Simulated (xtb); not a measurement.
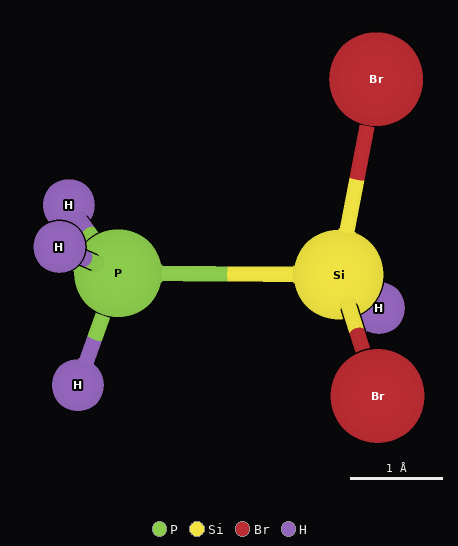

*The structure as given in the input (ball-and-stick view, seen at a tilt).*

Bond lengths as drawn: Br–Si 2.07 to 2.24 Å, H–P 1.33 to 1.41 Å, H–Si 1.42 Å and P–Si 2.43 Å.

**SiPH4Br2 (charge +1): geometry relaxation (part 1 of 3)**

- system: SiPH4Br2, charge +1, SMILES [PH3+][SiH](Br)Br
- method: GFN2-xTB (xtb 6.7.1 later snapshot)

Input file (input.xyz):
```
8

P     -0.21104000     1.10514000    -0.32300000
Si     0.17474000    -1.17132000     0.43068000
Br     1.99482000    -1.11291000     1.40888000
Br     0.17663000    -2.27431000    -1.51532000
H     -1.47141000     1.35262000    -0.91472000
H     -0.31528000     1.92824000     0.74690000
H      0.74942000     1.62561000    -1.07284000
H     -0.95415000    -1.47861000     1.22936000
```

Run on 1 thread of Arm Neoverse V2, 24 GiB of memory available, shared host.

Launched with:
```bash
xtb input.xyz --ohess vtight -c 1 --gfn 2 --parallel 1 > input.out
```

The program's output:
```
* xtb version 6.7.1
   ID    Z sym.   atoms
    1   15 P      1
    2   14 Si     2
    3   35 Br     3, 4
    4    1 H      5-8

           -------------------------------------------------
          |                Calculation Setup                |
           -------------------------------------------------

          program call               : xtb input.xyz --ohess vtight -c 1 --gfn 2 --parallel 1
          coordinate file            : input.xyz
          omp threads                :                     1

           -------------------------------------------------
          |                 G F N 2 - x T B                 |
           -------------------------------------------------

      * Hamiltonian:
        H0-scaling (s, p, d)           1.850000    2.230000    2.230000
        zeta-weighting                 0.500000
      * Dispersion:
        s8                             2.700000
        a1                             0.520000
        a2                             5.000000
        s9                             5.000000
      * Repulsion:
        kExp                           1.500000    1.000000
        rExp                           1.000000
      * Coulomb:
        alpha                          2.000000
        third order                    shell-resolved
        anisotropic                    true
        a3                             3.000000
        a5                             4.000000
        cn-shift                       1.200000
        cn-exp                         4.000000
        max-rad                        5.000000

          ...................................................
          :                      SETUP                      :
          :.................................................:
          :  # basis functions                  44          :
          :  # atomic orbitals                  40          :
          :  # shells                           16          :
          :  # electrons                        26          :
          :  max. iterations                   250          :
          :  Hamiltonian                  GFN2-xTB          :
          :  restarted?                      false          :
          :  GBSA solvation                  false          :
          :  PC potential                    false          :
          :  electronic temp.          300.0000000     K    :
          :  accuracy                    1.0000000          :
          :  -> integral cutoff          0.2500000E+02      :
          :  -> integral neglect         0.1000000E-07      :
          :  -> SCF convergence          0.1000000E-05 Eh   :
          :  -> wf. convergence          0.1000000E-03 e    :
          :  Broyden damping             0.4000000          :
          :  net charge                          1          :
          :  unpaired electrons                  0          :
          ...................................................

 iter      E             dE          RMSdq      gap      omega  full diag
   1    -13.9448085 -0.139448E+02  0.783E+00    5.77       0.0  T
   2    -14.0089132 -0.641047E-01  0.649E+00    3.58       1.0  T
   3    -14.1312042 -0.122291E+00  0.337E+00    4.84       1.0  T
   4    -14.1178153  0.133888E-01  0.328E+00    3.76       1.0  T
   5    -14.1392977 -0.214824E-01  0.142E+00    4.70       1.0  T
   6    -14.1461500 -0.685228E-02  0.627E-01    4.52       1.0  T
   7    -14.1468231 -0.673089E-03  0.302E-01    4.43       1.0  T
   8    -14.1468351 -0.120437E-04  0.172E-01    4.49       1.0  T
   9    -14.1469164 -0.812192E-04  0.946E-02    4.44       1.0  T
  10    -14.1469481 -0.317766E-04  0.371E-02    4.45       1.0  T
  11    -14.1469499 -0.178898E-05  0.285E-02    4.45       1.2  T
  12    -14.1469519 -0.193302E-05  0.200E-02    4.45       1.8  T
  13    -14.1469528 -0.981076E-06  0.952E-03    4.45       3.7  T
  14    -14.1469530 -0.168336E-06  0.508E-03    4.45       7.0  T
  15    -14.1469531 -0.648678E-07  0.253E-03    4.45      14.0  T
  16    -14.1469531 -0.189285E-07  0.781E-04    4.45      45.3  T
  17    -14.1469531 -0.465688E-09  0.487E-04    4.45      72.7  T

   *** convergence criteria satisfied after 17 iterations ***

         #    Occupation            Energy/Eh            Energy/eV
      -------------------------------------------------------------
         1        2.0000           -1.0540568             -28.6823
       ...           ...                  ...                  ...
         7        2.0000           -0.6658854             -18.1197
         8        2.0000           -0.6548889             -17.8204
         9        2.0000           -0.6484312             -17.6447
        10        2.0000           -0.6236632             -16.9707
        11        2.0000           -0.6201044             -16.8739
        12        2.0000           -0.5974507             -16.2575
        13        2.0000           -0.5971164             -16.2484 (HOMO)
        14                         -0.4336404             -11.8000 (LUMO)
        15                         -0.4148267             -11.2880
        16                         -0.4025648             -10.9543
        17                         -0.3836263             -10.4390
        18                         -0.3689693             -10.0402
       ...                                ...                  ...
        40                          1.6130123              43.8923
      -------------------------------------------------------------
                  HL-Gap            0.1634760 Eh            4.4484 eV
             Fermi-level           -0.5153784 Eh          -14.0242 eV

 SCC (total)                   0 d,  0 h,  0 min,  0.007 sec
 SCC setup                      ...        0 min,  0.000 sec (  0.723%)
 Dispersion                     ...        0 min,  0.000 sec (  0.367%)
 classical contributions        ...        0 min,  0.000 sec (  0.067%)
 integral evaluation            ...        0 min,  0.001 sec ( 13.060%)
 iterations                     ...        0 min,  0.005 sec ( 64.579%)
 molecular gradient             ...        0 min,  0.001 sec ( 20.138%)
 printout                       ...        0 min,  0.000 sec (  0.930%)

         :::::::::::::::::::::::::::::::::::::::::::::::::::::
         ::                     SUMMARY                     ::
         :::::::::::::::::::::::::::::::::::::::::::::::::::::
         :: total energy             -14.065291908149 Eh    ::
         :: gradient norm              0.101950058847 Eh/a0 ::
         :: HOMO-LUMO gap              4.448407053132 eV    ::
         ::.................................................::
         :: SCC energy               -14.146944318181 Eh    ::
         :: -> isotropic ES            0.118466274536 Eh    ::
         :: -> anisotropic ES          0.003184789638 Eh    ::
         :: -> anisotropic XC         -0.006949376876 Eh    ::
         :: -> dispersion             -0.006718176328 Eh    ::
         :: repulsion energy           0.081652410031 Eh    ::
         :: add. restraining           0.000000000000 Eh    ::
         :: total charge               1.000000000000 e     ::
         :::::::::::::::::::::::::::::::::::::::::::::::::::::

      -----------------------------------------------------------
     |                   =====================                   |
     |                        A N C O P T                        |
     |                   =====================                   |
     |               Approximate Normal Coordinate               |
     |                Rational Function Optimizer                |
      -----------------------------------------------------------

          ...................................................
          :                      SETUP                      :
          :.................................................:
          :   optimization level         verytight          :
          :   max. optcycles                   200          :
          :   ANC micro-cycles                  20          :
          :   degrees of freedom                18          :
          :.................................................:
          :   RF solver                   davidson          :
          :   write xtbopt.log                true          :
          :   linear?                        false          :
          :   energy convergence         0.1000000E-06 Eh   :
          :   grad. convergence          0.2000000E-03 Eh/α :
          :   maximum RF displ.          1.0000000          :
          :   Hlow (freq-cutoff)         0.1000000E-01      :
          :   Hmax (freq-cutoff)         5.0000000          :
          :   S6 in model hess.         20.0000000          :
          ...................................................

generating ANC from exact Hessian ...
Using Lindh-Hessian (1995)
 Shifting diagonal of input Hessian by    1.0481241498865645E-002
 Lowest  eigenvalues of input Hessian
    0.010000    0.000000    0.000000    0.000000    0.000000    0.000000
    0.000000    0.010517    0.010950    0.011932    0.012428    0.013750
    0.014390    0.023137    0.038068    0.054743    0.068553    0.091208
 Highest eigenvalues
    0.131265    0.298197    0.555486    0.633527    0.787976    0.961107

........................................................................
.............................. CYCLE    1 ..............................
........................................................................

 iter      E             dE          RMSdq      gap      omega  full diag
   1    -14.1469531 -0.141470E+02  0.145E-04    4.45       0.0  T
   2    -14.1469531 -0.215294E-11  0.951E-05    4.45     371.7  T
   3    -14.1469531  0.380851E-11  0.593E-05    4.45     596.1  T
     SCC iter.                  ...        0 min,  0.001 sec
     gradient                   ...        0 min,  0.001 sec
 * total energy  :   -14.0652919 Eh     change       -0.6481944E-09 Eh
   gradient norm :     0.1019477 Eh/α   predicted     0.0000000E+00 (-100.00%)
   displ. norm   :     0.3217117 α      lambda       -0.2823588E-01
   maximum displ.:     0.2617071 α      in ANC's #14, #10, #12, ...

........................................................................
.............................. CYCLE    2 ..............................
........................................................................

 iter      E             dE          RMSdq      gap      omega  full diag
   1    -14.1354886 -0.141355E+02  0.213E+00    4.64       0.0  T
   2    -14.1380592 -0.257055E-02  0.801E-01    4.63       1.0  T
   3    -14.1380751 -0.158845E-04  0.552E-01    4.66       1.0  T
   4    -14.1377288  0.346260E-03  0.427E-01    4.54       1.0  T
   5    -14.1384117 -0.682905E-03  0.234E-01    4.61       1.0  T
   6    -14.1384925 -0.807586E-04  0.176E-01    4.60       1.0  T
   7    -14.1385672 -0.747258E-04  0.131E-01    4.59       1.0  T
   8    -14.1385953 -0.280806E-04  0.562E-02    4.57       1.0  T
   9    -14.1386011 -0.580130E-05  0.290E-02    4.57       1.2  T
  10    -14.1386019 -0.847570E-06  0.181E-02    4.57       2.0  T
  11    -14.1386024 -0.471514E-06  0.980E-03    4.57       3.6  T
  12    -14.1386025 -0.145859E-06  0.375E-03    4.57       9.4  T
  13    -14.1386026 -0.174290E-07  0.160E-03    4.57      22.1  T
  14    -14.1386026 -0.341532E-08  0.455E-04    4.57      77.7  T
  15    -14.1386026 -0.887113E-10  0.137E-04    4.57     257.8  T
     SCC iter.                  ...        0 min,  0.004 sec
     gradient                   ...        0 min,  0.001 sec
 * total energy  :   -14.0743326 Eh     change       -0.9040705E-02 Eh
   gradient norm :     0.0320896 Eh/α   predicted    -0.1557912E-01 (  72.32%)
   displ. norm   :     0.1479108 α      lambda       -0.2457844E-02
   maximum displ.:     0.0751869 α      in ANC's #7, #10, #5, ...

........................................................................
.............................. CYCLE    3 ..............................
........................................................................

 iter      E             dE          RMSdq      gap      omega  full diag
   1    -14.1365921 -0.141366E+02  0.638E-01    4.56       0.0  T
   2    -14.1367559 -0.163805E-03  0.297E-01    4.60       1.0  T
   3    -14.1367535  0.248278E-05  0.198E-01    4.63       1.0  T
   4    -14.1367107  0.427644E-04  0.143E-01    4.60       1.0  T
   5    -14.1367935 -0.827659E-04  0.871E-02    4.63       1.0  T
   6    -14.1368068 -0.133554E-04  0.622E-02    4.62       1.0  T
   7    -14.1368152 -0.837422E-05  0.416E-02    4.62       1.0  T
   8    -14.1368189 -0.373535E-05  0.174E-02    4.62       2.0  T
   9    -14.1368195 -0.539962E-06  0.793E-03    4.62       4.5  T
  10    -14.1368195 -0.484884E-07  0.446E-03    4.63       7.9  T
  11    -14.1368196 -0.354995E-07  0.127E-03    4.63      27.8  T
  12    -14.1368196 -0.123110E-08  0.613E-04    4.63      57.6  T
  13    -14.1368196 -0.183038E-09  0.246E-04    4.63     143.5  T
     SCC iter.                  ...        0 min,  0.003 sec
     gradient                   ...        0 min,  0.001 sec
 * total energy  :   -14.0756045 Eh     change       -0.1271837E-02 Eh
   gradient norm :     0.0151271 Eh/α   predicted    -0.1255809E-02 (  -1.26%)
   displ. norm   :     0.1049905 α      lambda       -0.1100807E-02
   maximum displ.:     0.0509985 α      in ANC's #13, #14, #8, ...

........................................................................
.............................. CYCLE    4 ..............................
........................................................................

 iter      E             dE          RMSdq      gap      omega  full diag
   1    -14.1409593 -0.141410E+02  0.496E-01    4.70       0.0  T
   2    -14.1409997 -0.404320E-04  0.264E-01    4.76       1.0  T
   3    -14.1408975  0.102141E-03  0.206E-01    4.72       1.0  T
   4    -14.1410396 -0.142071E-03  0.882E-02    4.77       1.0  T
   5    -14.1410514 -0.118234E-04  0.522E-02    4.76       1.0  T
   6    -14.1410508  0.628565E-06  0.427E-02    4.75       1.0  T
   7    -14.1410537 -0.285223E-05  0.179E-02    4.76       2.0  T
   8    -14.1410542 -0.508628E-06  0.659E-03    4.76       5.4  T
   9    -14.1410542 -0.583463E-07  0.163E-03    4.76      21.7  T
  10    -14.1410542 -0.202323E-08  0.122E-03    4.76      29.0  T
  11    -14.1410542 -0.256298E-08  0.101E-03    4.76      35.0  T
  12    -14.1410542 -0.257015E-08  0.577E-04    4.76      61.3  T
  13    -14.1410542 -0.599149E-09  0.208E-04    4.76     170.1  T
     SCC iter.                  ...        0 min,  0.003 sec
     gradient                   ...        0 min,  0.001 sec
 * total energy  :   -14.0759800 Eh     change       -0.3755615E-03 Eh
   gradient norm :     0.0055242 Eh/α   predicted    -0.5564689E-03 (  48.17%)
   displ. norm   :     0.0398866 α      lambda       -0.1397867E-03
   maximum displ.:     0.0189095 α      in ANC's #10, #4, #7, ...

........................................................................
.............................. CYCLE    5 ..............................
........................................................................
```

The xtb run behind this (8 atoms in its input) took 0.29 s of wall time on one thread of Arm Neoverse V2. The machine was shared with other jobs, which can slow a run.
